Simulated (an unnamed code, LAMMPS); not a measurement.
liquid methanol at 298 K: Lowdin charge (valence less population).

Level of theory: Kohn-Sham DFT, PBE+D4, PAW (set soft_2), plane waves, in the unnamed code. Run with cutoff 420 eV, 1×1×1 k-mesh, fixed occupations, threads 4, repeats 1×1×1. One k-point samples the zone, so gaps and level spacings can miss the band edges. The program's warnings: xc potential rough in thin density. Only the Γ point is sampled, in a cell whose shortest periodic width is 13 Å.

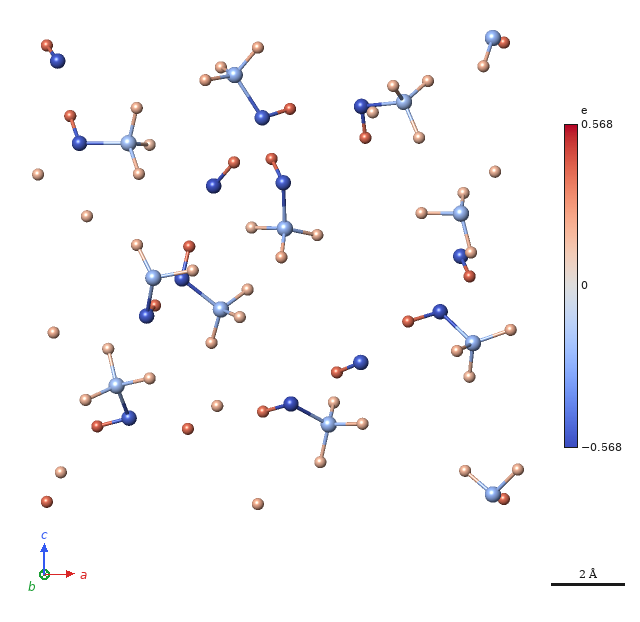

Atoms coloured by Lowdin charge (valence less population). Drawn is a slice 4 Å thick, seen along the normal of the ac plane. Bonds to atoms that aren't drawn are left out.

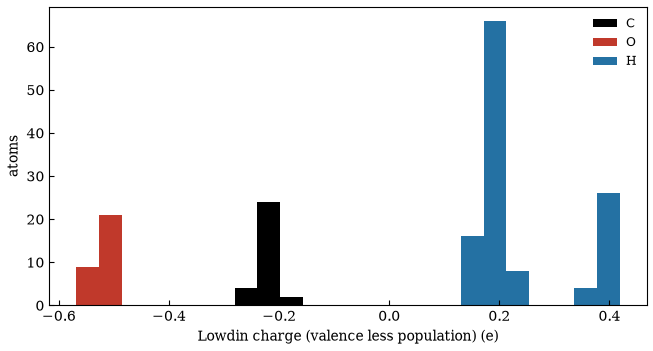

Lowdin charge (valence less population) as a stacked histogram.

Q: Read off the main features.

Electrons move towards the most electronegative element, O, which turns negative. Of the Lowdin charge (valence less population) by atom, the largest in size is -0.568 e, on O158; means by element: C -0.221, O -0.524, H 0.237.

Wall times in the study that this comes from, which may hold more runs than are used here (H4CO, 180 atoms), on shared hosts:

| program | run | level | k-mesh | cutoff | hardware | runs | wall time |
| --- | --- | --- | --- | --- | --- | --- | --- |
| unnamed code | SCF and DOS | PBE+D4 | 1×1×1 | 420 eV | 4 threads of Arm Neoverse V2 | 3 | 44 to 48 s each |
| unnamed code | SCF and DOS | – | 1×1×1 | 420 eV | 4 threads of Arm Neoverse V2 | 1 | 53 s |
| unnamed code | SCF and DOS (altered settings) | PBE+D4 | 1×1×1 | 300 eV | 4 threads of Arm Neoverse V2 | 1 | 26 s |
| unnamed code | SCF and DOS | PBE+D4, spin-polarised | 1×1×1 | 420 eV | 4 threads of Arm Neoverse V2 | 1 | 43 s |
| unnamed code | SCF and DOS | HSE06+D4 | 1×1×1 | 420 eV | 4 threads of Arm Neoverse V2 | 1 | 9.7 min |

[Hosts, paths, dates, database ids (printed as entryN), source tags and the programs' standing remarks are cut or masked in the printed files.]
